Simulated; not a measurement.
**Run report: RaSe, single-point calculation**

System: RaSe (4 atoms in the cell).
Method: DFT, PBE, plane waves, PAW, no spin polarisation.

The structure was built on a prototype by a generator; it need not be a known phase. Figures and captions count atoms from 1; the log counts them from 0 in places.

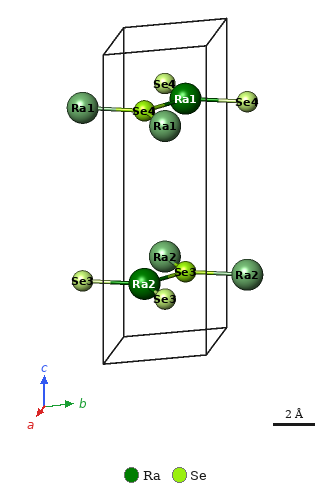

Figure 1. The structure as given in the input (ball-and-stick view of the cell of the calculation, with the vacuum cut short, seen slightly off an axis; neighbours outside the cell are drawn fainter; atoms are numbered from 1 in the order of the input). Near neighbours in the crystal (not all of them lie inside the picture): Ra has 3 Se at 3.13 Å; Se has 3 Ra at 3.13 Å.

Summary:

- outcome: converged
- space group (tolerance 0.01 Å): P6₃/mmc (194)
- electrons treated: 72
- free energy: −41659.8977 eV
- Fermi energy: 1.063 eV
- pressure: 0.38 GPa
- largest force (length of the vector): under 0.001 eV/Å
- hardware: 4 threads of Arm Neoverse V1, 24 GiB of memory available, shared host
- wall time: 7.2 s (CPU time 28 s)
- peak memory: 2 GiB

Notes:

Settings chosen away from the usual ones: scf.convergence.dr2_threshold = 1e-08, hamiltonian.xc = "pbe". The program warns: the SCF threshold is looser than advised for the printed stress. Spin–orbit coupling is left out, which matters for Ra.

The input:
```yaml
crystal:
  lattice:
    - [5.416340615889, 2.88676204661e-11, 0.0]
    - [-2.70817030797, 4.690688568895, 0.0]
    - [0.0, 0.0, 17.8004110602]
  atoms:
    - { symbol: Ra, position: [0.3333333333333, 0.6666666666667, 0.25] }
    - { symbol: Ra, position: [0.6666666666667, 0.3333333333333, 0.75] }
    - { symbol: Se, position: [0.3333333333333, 0.6666666666667, 0.75] }
    - { symbol: Se, position: [0.6666666666667, 0.3333333333333, 0.25] }
basis:
  ecutwfc: 600
  ecutrho_ratio: 5
kpoints:
  mp_grid: { grid: [6, 6, 2] }
hamiltonian:
  xc: pbe
scf:
  occupations: { method: gaussian, width: 0.05 }
  convergence: { dr2_threshold: 1.0e-08 }
output:
  forces: true
  stress: true
```

Command:
```bash
dft run input.yaml --threads 4 --pin off --max-ram 4096MiB --backend cpu --events-out ev --progress --plain --runs-dir out
```

What the program printed:
```
Warning: output.stress: scf.convergence.dr2_threshold = 1e-8 eV is looser than the 4e-10 eV advised for a printed stress (1e-10 eV for each atom of the cell: 4). What an SCF threshold leaves in a stress goes as its square root, and in the free energy as the threshold itself, and one threshold admits the most on a small cell: of the crystals measured, under no hybrid functional and no lock of the moments, on runs that ended without the residual-converged pass, on stresses that held no estimate of that error, the worst erred by over 100 MPa in a component at 1e-7 eV an atom and by under 5 at 1e-10. Set scf.convergence.dr2_threshold to 4e-10 eV or tighter. The threshold is an SCF's pass mark: one that does not reach it within its budget of iterations ends unconverged, or closes short of it on a stop that the run arms, and scf.convergence.dr2_threshold's page says what that costs each kind of run
Engine: dft, aarch64-unknown-linux-gnu
Pseudopotentials: kind: paw
Pseudopotential: Ra, paw, valence charge 20, recommended cutoff 540 eV (normal), Ra.paw
Pseudopotential: Se, paw, valence charge 16, recommended cutoff 420 eV (normal), Se.paw
Functional definition: PBE
  parameter kappa = 0.804
  parameter beta = 0.06672455060314922
  exchange = pbe_x(kappa = kappa, mu = beta*pi^2/3)
  correlation = pbe_c(beta = beta)
Crystal: 4 atoms, lattice volume = 452.244 Å³
Basis set: ecut = 600 eV, 15131 PW (Γ), exchange–correlation on 100×100×320 points (8 copies of the dense FFT grid, shifted against one another)
Bands: 41, of which v1, the nominal top of the filled ones, is band 36 counted from 1 (35 counted from 0)
Symmetry: 24 space group operations
Space group: P63/mmc (ITA 194), of the structure as read, at distance tolerance 7.7e-5 Å
k-points: 14 of 72
Non-local potential: Ra, projectors of the file, l = 0: 3, l = 1: 3, l = 2: 3, l = 3: 3
Non-local potential: Se, projectors of the file, l = 0: 2, l = 1: 2, l = 2: 3, l = 3: 1
PAW form: soft (Blöchl's): semilocal exchange-correlation on the pseudo side does not see the compensation charge
PAW one-centre angular grid: Ra, 590 points (default); XC on 64 Gauss nodes
PAW one-centre angular grid: Se, 590 points (default); XC on 64 Gauss nodes
Initial density: superposition of atomic densities (neutral atoms: chi_scale 0, normalization atom)
Initial wavefunctions: pseudopotential atomic-orbital guess
Functional: x = pbe(κ = 0.804, μ = 0.2195149727645171), c = pbe(β = 0.06672455060314922)
SCF iter   1: F=—  HF=-41662.855468 eV  |F-HF|=—  |Δ(HF+E_count)|=         —  Δρ=2.38e-2  dr2=8.74e0  ethr=3.10e-3  ⟨swp⟩=11.4  Hψ=2710  notcnv=0
preconditioner: auto → Resta (q_TF=auto, 2.009 Å⁻¹)  ε∞=1.7  [insulator: Δε(μ)=3.805 eV  Ē_g=10.974 eV  σ=0.050 eV  W_gap=1.00  n_scr=64 (ndim 8)  ℏωp=9.2 eV  f_vac=0.484  D(μ)=0.00/eV (n_scr^D=0)  ε∞_Penn≈1.7]
SCF iter   2: F=—  HF=-41660.058173 eV  |F-HF|=—  |Δ(HF+E_count)|=    2.80e0  Δρ=8.69e-3  dr2=8.09e-1  ethr=3.10e-3  ⟨swp⟩=4.0  Hψ=1113  notcnv=0  defer=14
SCF iter   3: F=—  HF=-41659.890076 eV  |F-HF|=—  |Δ(HF+E_count)|=   1.68e-1  Δρ=3.98e-3  dr2=1.77e-1  ethr=1.12e-3  ⟨swp⟩=3.4  Hψ=1026  notcnv=0  defer=14
SCF iter   4: F=—  HF=-41659.893216 eV  |F-HF|=—  |Δ(HF+E_count)|=   3.14e-3  Δρ=1.15e-3  dr2=1.25e-2  ethr=2.45e-4  ⟨swp⟩=4.7  Hψ=856  notcnv=0  defer=14
SCF iter   5: F=—  HF=-41659.897006 eV  |F-HF|=—  |Δ(HF+E_count)|=   3.79e-3  Δρ=2.98e-4  dr2=7.13e-4  ethr=1.74e-5  ⟨swp⟩=2.4  Hψ=1049  notcnv=0  defer=14
SCF iter   6: F=—  HF=-41659.897680 eV  |F-HF|=—  |Δ(HF+E_count)|=   6.74e-4  Δρ=7.36e-5  dr2=3.63e-5  ethr=9.90e-7  ⟨swp⟩=2.1  Hψ=711  notcnv=0  defer=14
SCF iter   7: F=—  HF=-41659.897687 eV  |F-HF|=—  |Δ(HF+E_count)|=   6.59e-6  Δρ=1.25e-5  dr2=1.20e-6  ethr=5.05e-8  ⟨swp⟩=2.0  Hψ=818  notcnv=0  defer=14
SCF iter   8: F=—  HF=-41659.897681 eV  |F-HF|=—  |Δ(HF+E_count)|=   5.77e-6  Δρ=2.86e-6  dr2=7.58e-8  ethr=1.66e-9  ⟨swp⟩=2.0  Hψ=740  notcnv=0  defer=14
SCF iter   9: F=-41659.897681 eV  HF=-41659.897681 eV  |F-HF|=5.02e-10  |Δ(HF+E_count)|=   1.45e-8  Δρ=6.70e-7  dr2=2.01e-9  ethr=1.39e-11  ⟨swp⟩=6.0  Hψ=2436  notcnv=0
SCF 1 converged in 9 iterations: F = -41659.897681 eV  dr2 = 2.01e-9
  greatest PAW one-centre occupation: 1.000 electrons in one spin orbital (limit 2), on the Se atom at site 3 (counted from 0), in its partial waves of l = 2
SCF converged after 9 iterations
Free energy (F): -41659.897681 eV
Harris-Foulkes:  -41659.897681 eV  (|F-HF|=5.02e-10)
Internal energy: -41659.897681 eV  (E = F + TS)
E sigma→0 (E₀):  -41659.897681 eV
Fermi energy:    1.062724 eV
--- Per-component energies (eV) ---
  E_band       = -2449.813889
  E_kinetic    = 889.294530
  E_local      = -20106.591585  (includes V_loc(G=0)·N_el)
  E_nonlocal   = -222.064223
  E_hartree    = 8990.889598
  E_xc         = -1406.567928
  E_vxc        = -587.490883  (∫ρ·V_xc dr)
  E_paw        = -26678.706301  (= ΣΔE_a)
  E_vpaw       = -404.738546  (= ΣTr[D̂ρ^β])
  E_aug_tail   = 0.000381  (compensation charges beyond the density's cutoff)
  E_ewald      = -3126.152152
  E_smearing   = -0.000000  (= −TS)
  E_closure    = -0.000000  (closes the sum)
  Σ components = -41659.897681   (vs F -41659.897681, Δ=0.00e0)
--- Forces (eV/Å), atoms counted from 1 ---
  atom   1  Ra     0.00000000     0.00000000     0.00000000
  atom   2  Ra    -0.00000000     0.00000000     0.00000000
  atom   3  Se     0.00000000    -0.00000000     0.00000000
  atom   4  Se    -0.00000000     0.00000000     0.00000000
  max |Σ_I F_I| component: 9.25e-17 eV/Å
--- Stress (GPa, compression-positive) ---
        0.571333       0.000000      -0.000000
        0.000000       0.571333      -0.000000
       -0.000000      -0.000000      -0.010229
  P = ⅓ Tr σ = 0.3775 GPa (3.775 kbar)
```
